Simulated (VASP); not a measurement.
# Driving VASP from ASE on P2W, part 2 of 4

Do ASE scripts that read P2W from different structure formats give one answer, and do several routes find one equilibrium volume? All runs use PBEsol. Left out of this account: 2 further runs (self-consistent run: it stopped with no message; self-consistent run: a reference on another mesh). The start is a cell from a database of measured crystal structures.

VASP 6.6.1; PBEsol; plane waves and PAW (P, W).

So far. Step 2 (Self-consistent run (PBEsol, through ASE)): The pressure is -2.35 GPa and the largest force 0.179 eV/Å, so the cell is not at a minimum at these settings.

### Step 3. Self-consistent run (PBEsol, through ASE), try 2

System of this step: P2W. Symmetry: Cmc2_1, No. 36, orthorhombic system. Conventional cell: a = 3.165 Å, b = 11.160 Å, c = 4.973 Å, α = 90.00°, β = 90.00°, γ = 90.00°. Nearest to P lie 1 P at 2.15 Å and 4 W at 2.48 to 2.49 Å. Nearest to P lie 1 P at 2.15 Å and 3 W at 2.49 Å. Nearest to W lie 7 P at 2.48 to 2.49 Å. Farther neighbours are not listed.

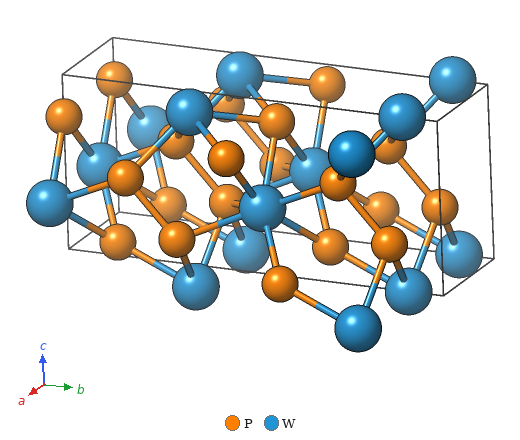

The cell of this step (phosphorus orange, tungsten blue). 2×1×1 cells are drawn. Some periodic images of atoms are drawn too.

The single point through ASE, with the structure read from a CIF with its space group. The file expands to the conventional cell of 12 atoms, on a 7×2×5 mesh.

run.py reads:

```python
import numpy as np
from ase.calculators.vasp import Vasp
from ase.io import read
from ase.dft.bandgap import bandgap

atoms = read('P2W.cif')

calc = Vasp(
    xc='pbesol',
    pp='PBE',
    prec='Accurate',
    encut=400,
    ediff=1e-06,
    nelm=100,
    ismear=-1,
    sigma=0.05,
    lreal=False,
    algo='Normal',
    nbands=44,
    lasph=True,
    lorbit=11,
    lwave=False,
    lcharg=False,
    kpar=4,
    isif=2,
    pp_version='64',
    setups={'P': '', 'W': ''},
    kpts=(7, 2, 5),
    gamma=True,
    txt='vasp.out',
)
atoms.calc = calc

print("energy (eV):", round(atoms.get_potential_energy(), 6))
print("Fermi level (eV):", round(calc.get_fermi_level(), 4))
print("forces (eV/A):")
print(np.round(atoms.get_forces(), 4))
print("stress (GPa, Voigt, tension positive):", np.round(atoms.get_stress() * 160.21766, 3))
gap, p1, p2 = bandgap(calc, direct=False)
print("gap on the mesh (eV):", round(gap, 4))
```

P2W.cif reads:

```cif
data_P2W
_cell_length_a 3.16490000
_cell_length_b 11.15990000
_cell_length_c 4.97320000
_cell_angle_alpha 90.00000000
_cell_angle_beta 90.00000000
_cell_angle_gamma 90.00000000
_space_group_name_H-M_alt 'Cmc2_1'
_space_group_name_Hall 'C 2c -2'
_space_group_IT_number 36
loop_
_space_group_symop_operation_xyz
'x,y,z'
'-x,-y,z+1/2'
'-x,y,z'
'x,-y,z+1/2'
'x+1/2,y+1/2,z'
'-x+1/2,-y+1/2,z+1/2'
'-x+1/2,y+1/2,z'
'x+1/2,-y+1/2,z+1/2'
loop_
_atom_site_label
_atom_site_type_symbol
_atom_site_symmetry_multiplicity
_atom_site_Wyckoff_symbol
_atom_site_fract_x
_atom_site_fract_y
_atom_site_fract_z
_atom_site_occupancy
P1 P 4 a 0.5000000000 0.9299000000 0.3833000000 1
P2 P 4 a 0.5000000000 0.7980000000 0.6997000000 1
W1 W 4 a 0.5000000000 0.5931400000 0.5000000000 1
```

PAW data sets: P and W (PBE family, release 64).

Run with:

```bash
export ASE_VASP_COMMAND="mpirun -np 4 vasp_std"
python run.py
```

The program printed:

```text
energy (eV): -107.300356
Fermi level (eV): 9.1049
forces (eV/A):
[[-0.      0.1077 -0.109 ]
 [-0.     -0.1077 -0.109 ]
 [-0.      0.1077 -0.109 ]
 [-0.     -0.1077 -0.109 ]
 [ 0.     -0.1238  0.1071]
 [ 0.      0.1238  0.1071]
 [ 0.     -0.1238  0.1071]
 [ 0.      0.1238  0.1071]
 [-0.     -0.0324  0.0019]
 [-0.      0.0324  0.0019]
 [-0.     -0.0324  0.0019]
 [-0.      0.0324  0.0019]]
stress (GPa, Voigt, tension positive): [ 2.751  1.971  2.175 -0.    -0.    -0.   ]
gap on the mesh (eV): 0.0
```

It took 22 s on 4 MPI ranks of AMD EPYC 9R45, shared host; peak memory 1 GiB; 74 s of CPU time.

ASE turned this into the INCAR:

```
ENCUT = 400.000000
SIGMA = 0.050000
EDIFF = 1.00e-06
ALGO = Normal
GGA = PS
PREC = Accurate
ISIF = 2
ISMEAR = -1
KPAR = 4
LORBIT = 11
NBANDS = 44
NELM = 100
LASPH = .TRUE.
LCHARG = .FALSE.
LWAVE = .FALSE.
LREAL = .FALSE.
```

The KPOINTS that ASE wrote:

```
KPOINTS created by Atomic Simulation Environment
0
Gamma
7 2 5
0 0 0
```

vasp.out:

```text
[banner, memory and clock lines left out]
running    4 mpi-ranks, on    1 nodes
 distrk:  each k-point on    1 cores,    4 groups
 distr:  one band on    1 cores,    1 groups

 POSCAR found type information on POSCAR P W
 POSCAR found :  2 types and      12 ions
 [... a notice as in an earlier step ...]

 LDA part: xc-table for (Slater+PW92), standard interpolation
 POSCAR, INCAR and KPOINTS ok, starting setup
 FFT: planning ... GRIDC
 FFT: planning ... GRID_SOFT
 FFT: planning ... GRID
 WAVECAR not read
 entering main loop
       N       E                     dE             d eps       ncg     rms          rms(c)
DAV:   1     0.193102602378E+03    0.19310E+03   -0.23766E+04  2112   0.105E+03
DAV:   2    -0.915795974296E+02   -0.28468E+03   -0.26912E+03  2660   0.243E+02
DAV:   3    -0.110643932989E+03   -0.19064E+02   -0.18474E+02  2832   0.579E+01
DAV:   4    -0.111166861119E+03   -0.52293E+00   -0.51857E+00  2776   0.104E+01
DAV:   5    -0.111183671727E+03   -0.16811E-01   -0.16777E-01  2896   0.164E+00    0.524E+01
DAV:   6    -0.107960516847E+03    0.32232E+01   -0.14682E+01  3160   0.134E+01    0.213E+01
DAV:   7    -0.107504807069E+03    0.45571E+00   -0.33130E+00  2856   0.775E+00    0.124E+01
DAV:   8    -0.107312653519E+03    0.19215E+00   -0.59575E-01  2944   0.354E+00    0.102E+00
DAV:   9    -0.107312082332E+03    0.57119E-03   -0.51593E-02  2948   0.908E-01    0.856E-01
DAV:  10    -0.107311751829E+03    0.33050E-03   -0.26851E-03  2664   0.227E-01    0.649E-01
DAV:  11    -0.107311339747E+03    0.41208E-03   -0.21994E-03  2652   0.179E-01    0.108E-01
DAV:  12    -0.107311358218E+03   -0.18470E-04   -0.40327E-04  2560   0.939E-02    0.441E-02
DAV:  13    -0.107311356502E+03    0.17158E-05   -0.19919E-05  2960   0.176E-02    0.307E-02
DAV:  14    -0.107311351866E+03    0.46360E-05   -0.13145E-05  2776   0.135E-02    0.899E-03
DAV:  15    -0.107311351040E+03    0.82569E-06   -0.26658E-06  1808   0.733E-03
   1 F= -.10731135E+03 E0= -.10730036E+03  d E =-.219896E-01
```

Parts of OUTCAR (step 3):

```text
  LATTYP: Found a simple orthorhombic cell.
 ALAT       =     3.1649000000
 B/A-ratio  =     1.5713608645
 C/A-ratio  =     3.5261461658

 Found     24 irreducible k-points:

   k-points           NKPTS =     24   k-points in BZ     NKDIM =     24   number of bands    NBANDS=     44

   dimension x,y,z NGX =    24 NGY =   80 NGZ =   32
   dimension x,y,z NGXF=    48 NGYF=  160 NGZF=   64

   ENCUT  =  400.0 eV  29.40 Ry    5.42 a.u.   5.16 18.20  8.11*2*pi/ulx,y,z

   NELECT =      64.0000    total number of electrons

 E-fermi :   9.1049

 k-point     1 :       0.0000    0.0000    0.0000
  band No.  band energies     occupation
    ...
     29       7.9099      2.00000
     30       7.9298      2.00000
     31       8.2046      2.00000
     32       8.3609      2.00000
     33       8.9794      1.84970
     34       9.3964      0.00586
     35       9.6346      0.00005
     36      10.1544      0.00000
     37      10.4421      0.00000
     38      10.4545      0.00000
    ...

 k-point     2 :       0.1429    0.0000    0.0000
  band No.  band energies     occupation
    ...
     29       7.7456      2.00000
     30       7.7819      2.00000
     31       8.1380      2.00000
     32       8.6404      1.99982
     33       9.0550      1.46070
     34       9.9274      0.00000
     35      10.2662      0.00000
     36      10.9301      0.00000
     37      10.9455      0.00000
     38      11.0825      0.00000
    ...

  Total       -3.0160326     -2.1607309     -2.3841670      0.0000000      0.0000000      0.0000000
  in kB      -27.5099872    -19.7085666    -21.7465837      0.0000000      0.0000000      0.0000000
  external PRESSURE =     -22.9883792 kB  Pullay stress =       0.0000000 kB

  energy-cutoff  :      400.00
  volume of cell :      175.65
      direct lattice vectors                 reciprocal lattice vectors
     3.164900000  0.000000000  0.000000000     0.315965749  0.000000000  0.000000000
     0.000000000 11.159900000  0.000000000     0.000000000  0.089606538  0.000000000
     0.000000000  0.000000000  4.973200000     0.000000000  0.000000000  0.201077777

 POSITION                                       TOTAL-FORCE (eV/Angst)
 -----------------------------------------------------------------------------------
      1.58245     10.37759      1.90623        -0.000000      0.107724     -0.108979
      1.58245      0.78231      4.39283        -0.000000     -0.107724     -0.108979
      0.00000      4.79764      1.90623        -0.000000      0.107724     -0.108979
      0.00000      6.36226      4.39283        -0.000000     -0.107724     -0.108979
      1.58245      8.90560      3.47975         0.000000     -0.123759      0.107108
      1.58245      2.25430      0.99315         0.000000      0.123759      0.107108
      0.00000      3.32565      3.47975         0.000000     -0.123759      0.107108
      0.00000      7.83425      0.99315         0.000000      0.123759      0.107108
      1.58245      6.61938      2.48660        -0.000000     -0.032358      0.001871
      1.58245      4.54052      0.00000        -0.000000      0.032358      0.001871
      0.00000      1.03943      2.48660        -0.000000     -0.032358      0.001871
      0.00000     10.12047      0.00000        -0.000000      0.032358      0.001871
 -----------------------------------------------------------------------------------
    total drift:                               -0.000000      0.000000      0.000945

  FREE ENERGIE OF THE ION-ELECTRON SYSTEM (eV)
  ---------------------------------------------------
  free  energy   TOTEN  =      -107.3113510401 eV

  energy  without entropy=     -107.2893613917  energy(sigma->0) =     -107.30035622

 total charge
# of ion       s       p       d       tot
------------------------------------------
    1        1.021   1.462   0.000   2.483
    2        1.021   1.462   0.000   2.483
    3        1.021   1.462   0.000   2.483
    4        1.021   1.462   0.000   2.483
    5        1.029   1.451   0.000   2.480
    6        1.029   1.451   0.000   2.480
    7        1.029   1.451   0.000   2.480
    8        1.029   1.451   0.000   2.480
    9        0.556   0.672   4.435   5.663
   10        0.556   0.672   4.435   5.663
   11        0.556   0.672   4.435   5.663
   12        0.556   0.672   4.435   5.663
--------------------------------------------------
tot         10.425  14.336  17.741  42.502

[... 2 parts as in an earlier step ...]

[... 7 further parts left out ...]
```

The k-mesh is coarse for a metal. At this level the cell is under a tension of 2.3 GPa, so at these settings it is away from equilibrium.

This step gave:

| Item | Value |
| --- | --- |
| SCF cycles | 15 |
| electrons | 64 |
| bands | 44 |
| irreducible k-points | 24 |
| free energy (TOTEN) | -107.3114 eV |
| energy at zero smearing | -107.3004 eV |
| Fermi energy | 9.105 eV |
| pressure | -2.299 GPa |

Force by atom:

| atom | x (eV/Å) | y (eV/Å) | z (eV/Å) | size |
| --- | --- | --- | --- | --- |
| P1 | 0.000 | 0.108 | -0.109 | 0.153 |
| P2 | 0.000 | -0.108 | -0.109 | 0.153 |
| P3 | 0.000 | 0.108 | -0.109 | 0.153 |
| P4 | 0.000 | -0.108 | -0.109 | 0.153 |
| P5 | 0.000 | -0.124 | 0.107 | 0.164 |
| P6 | 0.000 | 0.124 | 0.107 | 0.164 |
| P7 | 0.000 | -0.124 | 0.107 | 0.164 |
| P8 | 0.000 | 0.124 | 0.107 | 0.164 |
| W9 | 0.000 | -0.032 | 0.002 | 0.032 |
| W10 | 0.000 | 0.032 | 0.002 | 0.032 |
| W11 | 0.000 | -0.032 | 0.002 | 0.032 |
| W12 | 0.000 | 0.032 | 0.002 | 0.032 |

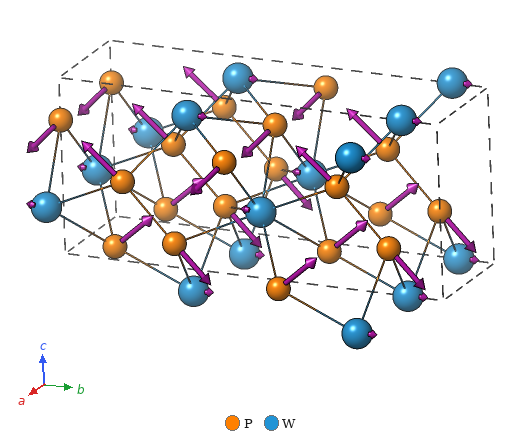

Force as arrows, the longest 0.164 eV/Å. 2×1×1 cells are drawn. Some periodic images of atoms are drawn too.

The energy lies +1.93 meV an atom from the first script, since this cell and mesh sample the zone at other points.

(Continued in part 3 of 4.)

[Lines on the potential files, build, host, timing and source positions are cut from VASP's logs without a mark.]

[Logs are printed without paths, hosts, clocks, repeated set-up lines and the standing remarks that a program may print on its own settings, such as how far it seeks lower states.]

[Hosts, paths, dates, database ids (printed as entryN), source tags and the programs' standing remarks are cut or masked in the printed files.]

[A measured line is paired with the nearest computed mode of its activity, which favours agreement.]

[In band tables of VASP the shares of atoms and orbitals are scaled to a sum of 1 inside the atoms' spheres.]
